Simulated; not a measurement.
# Changing one interface of Ag/SiC/Ag, part 5 of 7

The clean Ag/SiC/Ag junction against two with a changed interface. Both electrodes are Ag fcc(111); the barrier is SiC wurtzite(0001) (whole bilayers). In the first transport cell, after relaxation, the nearest pair of electrode and barrier is Ag–C at 2.20 Å, along the normal, at the lower face and Ag–Si at 2.84 Å, at a slant, at the upper one. Added layers are forced onto the same net, whatever their own spacing. All share a net of side 2.934 Å, which strains the lower electrode by +0.0 % and the barrier by -5.1 %, against typed lattice constants near PBE's. The first steps treat the bulk electrodes alone.

PBE DFT, plane waves, PAW files (the session's first sound run).

So far, transmission at the Fermi level (a spin, zone mean): step 4 (the open system: T(E), inserted clean, atomic planes in the barrier 8) 0.0291; step 5 (conductance on a fine mesh, inserted clean, atomic planes in the barrier 8) 0.0332.

**7. Transmission over a wide range of energy, inserted 1 monolayer of Cr at the left face, gap between the electrodes 14.94 Å**

This step: PBE DFT, plane waves, PAW files; ballistic transmission by layer matching between semi-infinite leads.

System of this step: Ag/1 monolayer of Cr/SiC/Ag. The cell holds 25 atoms: 16 Ag, 1 Cr, 4 C and 4 Si. Its edges and angles: a = 2.934 Å, b = 2.934 Å, c = 62.486 Å, α = 90.0°, β = 90.0°, γ = 120.0°. Regions: left electrode, 8 atoms (8 Ag); barrier, 9 atoms (1 Cr, 4 C and 4 Si); right electrode, 8 atoms (8 Ag). Vacuum lies along c.

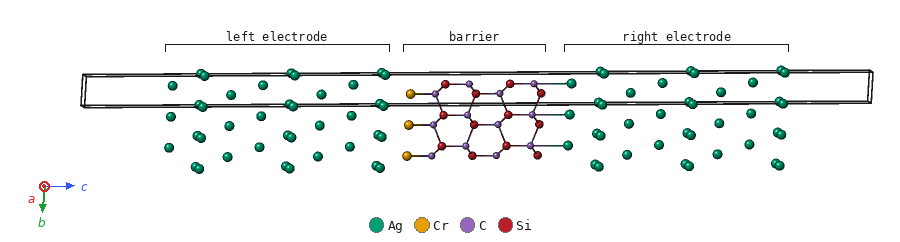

The cell of this step (silver teal, chromium orange, carbon purple, silicon red). 1×3×1 cells are drawn. Some periodic images of atoms are drawn too.

A wide window again for the changed junction, to set beside the clean one.

Contents of input.yaml:

```yaml
crystal:
  lattice:
    - [2.934, 0.0, 0.0]
    - [-1.467, 2.5409185347, 0.0]
    - [0.0, 0.0, 62.4863683682]
  atoms:
    - { symbol: Ag, position: [0.66666667, 0.33333333, 0.1120244332] }
    - { symbol: Ag, position: [0.0, 0.0, 0.1503152137] }
    - { symbol: Ag, position: [0.33333333, 0.66666667, 0.1886059942] }
    - { symbol: Ag, position: [0.66666667, 0.33333333, 0.2268967747] }
    - { symbol: Ag, position: [0.0, 0.0, 0.2651875552] }
    - { symbol: Ag, position: [0.33333333, 0.66666667, 0.3034783357] }
    - { symbol: Ag, position: [0.66666667, 0.33333333, 0.3417691162] }
    - { symbol: Ag, position: [0.0, 0.0, 0.380100762] }
    - { symbol: Cr, position: [0.33333333, 0.66666667, 0.4167357891], spin: 3.0 }
    - { symbol: C, position: [0.33333333, 0.66666667, 0.4481324123] }
    - { symbol: Si, position: [0.66666667, 0.33333333, 0.4586388036] }
    - { symbol: C, position: [0.66666667, 0.33333333, 0.4891462274] }
    - { symbol: Si, position: [0.33333333, 0.66666667, 0.4998438948] }
    - { symbol: C, position: [0.33333333, 0.66666667, 0.5302129283] }
    - { symbol: Si, position: [0.66666667, 0.33333333, 0.5409358248] }
    - { symbol: C, position: [0.66666667, 0.33333333, 0.5713771722] }
    - { symbol: Si, position: [0.33333333, 0.66666667, 0.5826871274] }
    - { symbol: Ag, position: [0.66666667, 0.33333333, 0.6191370942] }
    - { symbol: Ag, position: [0.0, 0.0, 0.6582308838] }
    - { symbol: Ag, position: [0.33333333, 0.66666667, 0.6965216643] }
    - { symbol: Ag, position: [0.66666667, 0.33333333, 0.7348124448] }
    - { symbol: Ag, position: [0.0, 0.0, 0.7731032253] }
    - { symbol: Ag, position: [0.33333333, 0.66666667, 0.8113940058] }
    - { symbol: Ag, position: [0.66666667, 0.33333333, 0.8496847863] }
    - { symbol: Ag, position: [0.0, 0.0, 0.8879755668] }
magnetization:
  spin_polarized: true
kpoints:
  mp_grid: { grid: [12, 12, 1] }
scf:
  occupations: { method: fermi_dirac, width: 0.1 }
  max_iter: 150
hamiltonian:
  xc: pbe
output:
  transmission:
    kmesh: [18, 18]
    e_range: [-2.5, 2.5]
    de: 0.1
    leads: [[3, 4], [21, 22]]
  dos: { projected: true, e_range: [-6, 5], de: 0.05 }
  write_potential: true
  write_density: true
  volumetric_format: npy
  elf: true
```

Command:

```
$ dft run input.yaml --threads 4 --pin off --max-ram 12288MiB --backend cpu --events-out ev --progress --plain --runs-dir out
```

Numbers of over 12 decimals in the logs are rounded to 6 here.

What it wrote:

```text
[...]
Crystal: 25 atoms, lattice volume = 465.839 Å³
Basis set: ecut = 420 eV, 9005 PW (Γ)
Bands: 212, of which v1, the nominal top of the filled ones, is band 175 counted from 1 (174 counted from 0)
Symmetry: 6 space group operations
[...]
k-points: 19 of 144 (time reversal used)
[...]
Starting moments: Σ|m| = 3 μB on 1 of 25 sites
[...]
SCF iter   1: F=—  HF=-128388.893801 eV  |F-HF|=—  |Δ(HF+E_count)|=         —  Δρ=5.64e-2 (↑5.64e-2 ↓4.83e-2)  dr2=5.34e2  dr2_m=1.49e0  M=1.401 μB ∫|m|=1.581 μB  β_m=0.30  ethr=3.10e-3  ⟨swp⟩=6.3  Hψ=32521  notcnv=0  defer=145
[...]
SCF iter  15: F=-128370.969314 eV  HF=-128370.969314 eV  |F-HF|=2.33e-8  |Δ(HF+E_count)|=   6.91e-9  Δρ=6.15e-7 (↑6.15e-7 ↓4.06e-7)  dr2=2.43e-8  dr2_m=3.19e-10  M=2.790 μB ∫|m|=3.069 μB  ethr=2.86e-11  ⟨swp⟩=11.2  Hψ=34676  notcnv=0
SCF 1 converged in 15 iterations: F = -128370.969314 eV  dr2 = 2.43e-8
[...]
transmission: 365 of 3626 steps passed
transmission: 728 of 3626 steps passed
[...]
transmission: 3626 of 3626 steps passed
[...]
SCF converged after 15 iterations
Magnetization: 2.7903 μB (176.3951 up, 173.6049 down)
Absolute magnetization: 3.0718 μB (∫|ρ↑−ρ↓|, with the PAW one-centre terms)
[...]
Per-site moments (μB) at R_I (Å): [(-0.00135516, 1.209282), (-0.00110955, 1.209282), (-0.00144486, 1.209282), (8.10878478417545e-5, 1.209282), (-0.00280579, 1.209282), (0.00171098, 1.209282), (0.00233603, 1.209282), (0.019946, 1.174709), (2.100981, 0.809268), (-0.067179, 0.749395), (0.010622, 0.749395), (0.00134777, 0.751191), (-0.000151996, 0.751191), (0.000741658, 0.751429), (6.574168592806182e-5, 0.751429), (-9.80 [...]
Free energy (F): -128370.969314 eV
[...]
Internal energy: -128370.705949 eV  (E = F + TS)
E sigma→0 (E₀):  -128370.837631 eV
Entropy (-TS):   -0.263365 eV (-10.535 meV/atom)
Fermi energy:    11.507047 eV
[...]
--- Band table (eV; the first three rows and the last of 38) ---
  k-point 0 ↑: bands = [... 171 lower, 10.1813, 10.1813, 10.3326, 10.3326, 10.4170, 10.4170, 10.6885, 10.7115, ... 33 higher]
  k-point 1 ↑: bands = [... 171 lower, 9.9986, 10.0770, 10.1546, 10.1862, 10.3309, 10.4138, 10.5053, 10.5623, ... 33 higher]
  k-point 2 ↑: bands = [... 171 lower, 9.5234, 9.7665, 9.8522, 10.0432, 10.1833, 10.2559, 10.6466, 10.7553, ... 33 higher]
  k-point 18 ↓: bands = [... 171 lower, 14.5196, 14.5697, 14.6150, 14.6165, 14.6528, 14.6758, 14.6840, 14.7685, ... 33 higher]
--- Transmission ---
  basis      : 61 plane waves across, 49 finite elements along
  points     : 37, standing for a mesh of 18 x 18
[...]
channels       : 8.055556e-1 up, 8.055556e-1 down
[...]
slowest decay  : 0.0286 /Å at (0.0556, 0.0000)
[...]
channels       : 8.240741e-1 up, 8.240741e-1 down
[...]
slowest decay  : 0.0794 /Å at (0.0000, 0.0000)
  junction   : crystal 0 to crystal 1, 16.07 to 46.41 Å
    transmission   : 9.855655e-3 up, 8.642255e-3 down
[...]
```

Elapsed: 8.2 min, on 4 threads of Arm Neoverse V1, shared host; peak memory 4.8 GiB; 32 min of CPU time.

Numbers from this step:

```yaml
free_energy: -128370.9693 eV
fermi_energy: 11.51 eV
magnetization: 2.790 μB
absolute_magnetization: 3.072 μB
transmission_at_the_fermi_level_spin_up: 0.009856
transmission_at_the_fermi_level_spin_down: 0.008642
potential_step_in_the_lower_lead: 25.4 meV
potential_step_in_the_upper_lead: 36.1 meV
```

Each spin. Transmission, zone mean against energy, zero at the Fermi level:

| energy (eV) | transmission, up | transmission, down |
| --- | --- | --- |
| -2.50 | 0.0571 | 0.117 |
| -2.10 | 0.198 | 0.177 |
| -1.90 | 0.230 | 0.205 |
| -1.70 | 0.161 | 0.215 |
| -1.30 | 0.0957 | 0.00636 |
| -1.00 | 0.107 | 0.0144 |
| -0.60 | 0.0432 | 0.0267 |
| -0.20 | 0.0229 | 0.0116 |
| 0.00 | 0.00986 | 0.00864 |
| 0.20 | 0.00431 | 0.00693 |
| 0.60 | 0.00862 | 0.00443 |
| 1.00 | 0.0104 | 0.00972 |
| 1.10 | 0.0286 | 0.0268 |
| 1.30 | 0.00451 | 0.0280 |
| 1.70 | 0.00368 | 0.0198 |
| 1.80 | 0.0359 | 0.0170 |
| 2.10 | 0.0150 | 0.0232 |
| 2.50 | 0.0317 | 0.0214 |

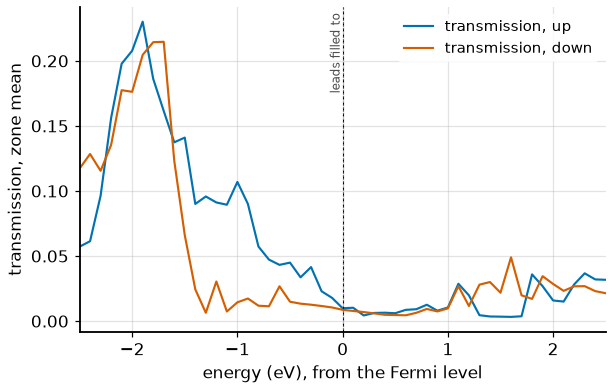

Transmission, zone mean, plotted against energy.

Each spin. Open channels, zone mean against energy, zero at the Fermi level:

| energy (eV) | lower lead, up | upper lead, up | lower lead, down | upper lead, down |
| --- | --- | --- | --- | --- |
| -2.00 | 0.522 | 0.522 | 0.522 | 0.522 |
| -1.00 | 0.670 | 0.670 | 0.670 | 0.670 |
| 0.00 | 0.806 | 0.824 | 0.806 | 0.824 |
| 1.00 | 0.880 | 0.880 | 0.880 | 0.880 |
| 2.00 | 0.815 | 0.815 | 0.815 | 0.815 |

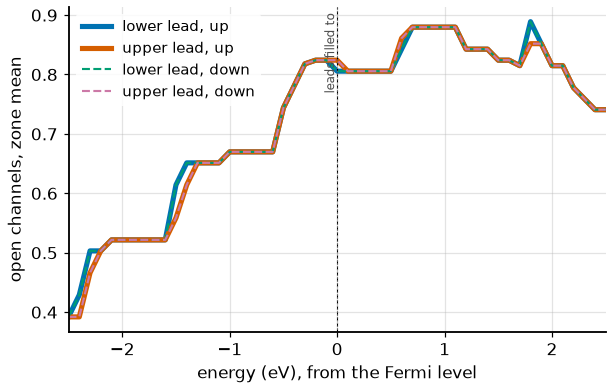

Open channels, zone mean against energy.

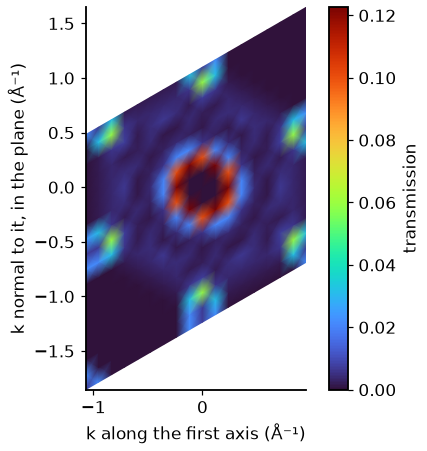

Transmission over k1 and k2. At 0.0000 eV from the Fermi level, spin up.

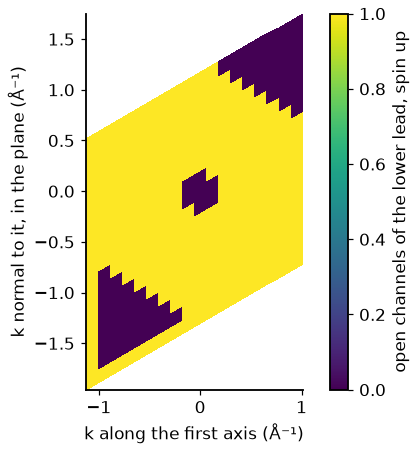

Open channels of the lower lead, spin up over k1 and k2. At 0.0000 eV from the Fermi level, spin up.

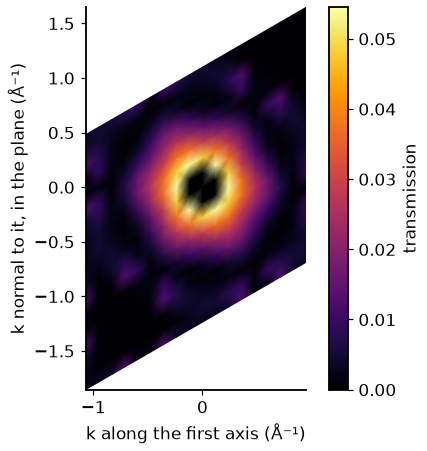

Transmission over k1 and k2. At 0.0000 eV from the Fermi level, spin dn.

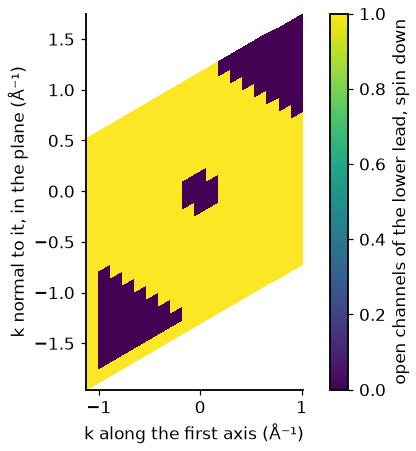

Open channels of the lower lead, spin down over k1 and k2. At 0.0000 eV from the Fermi level, spin dn.

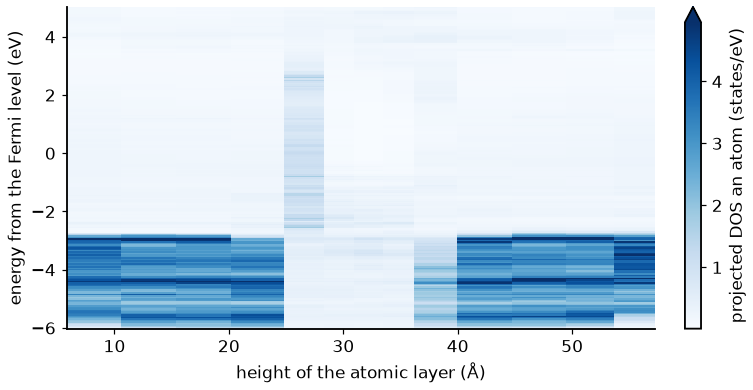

Projected DOS an atom over height of the atomic layer and energy from the Fermi level. Layers: Ag Ag Ag Ag Ag Ag Ag Ag Cr C Si C Si C Si C Si Ag Ag Ag Ag Ag Ag Ag Ag; projections on atoms miss part of the total, and the computed bands can run out at the top of the range; a column is the mean of 2 neighbouring layers, the last of those left over.

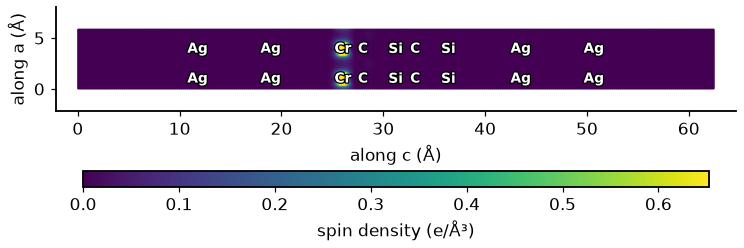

Spin density in the ca plane at fractional y = 0.667, with atoms of Ag and Cr and C and Si within 0.2 Å of it.

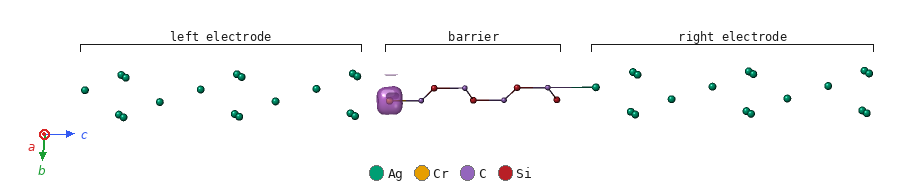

Surface of spin density = 0.16 e/Å³, which holds about 70 % of the integral of its size.

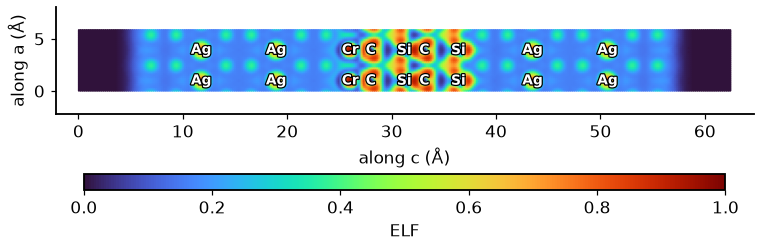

ELF in the ca plane at fractional y = 0.667, with atoms of Ag and Cr and C and Si within 0.2 Å of it. It is the smooth field of the valence electrons, not physical close to the nuclei.

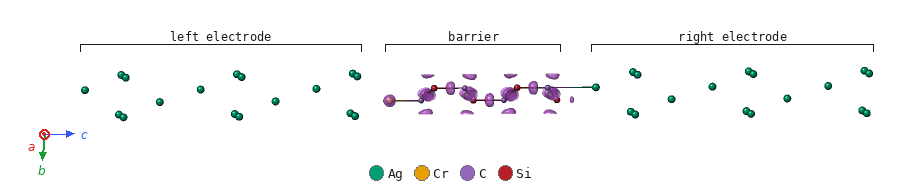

Surface of ELF = 0.85.

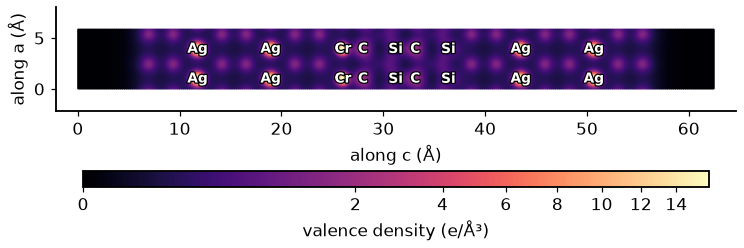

Valence density in the ca plane at fractional y = 0.667, with atoms of Ag and Cr and C and Si within 0.2 Å of it. It is the smooth field of the valence electrons, not physical close to the nuclei. The colour scale is stretched toward low values.

At the Fermi level the transmission is 0.0099 (up) and 0.0086 (down), as a zone mean for one spin on this coarse mesh. In the worse lead the potential repeats within 36 meV, which the program flags as too much for a lead, so G carries that doubt.

[end of part 5 of 7]

[Logs are printed without paths, hosts, clocks, repeated set-up lines and the standing remarks that a program may print on its own settings, such as how far it seeks lower states.]

[Hosts, paths, dates, database ids (printed as entryN), source tags and the programs' standing remarks are cut or masked in the printed files.]
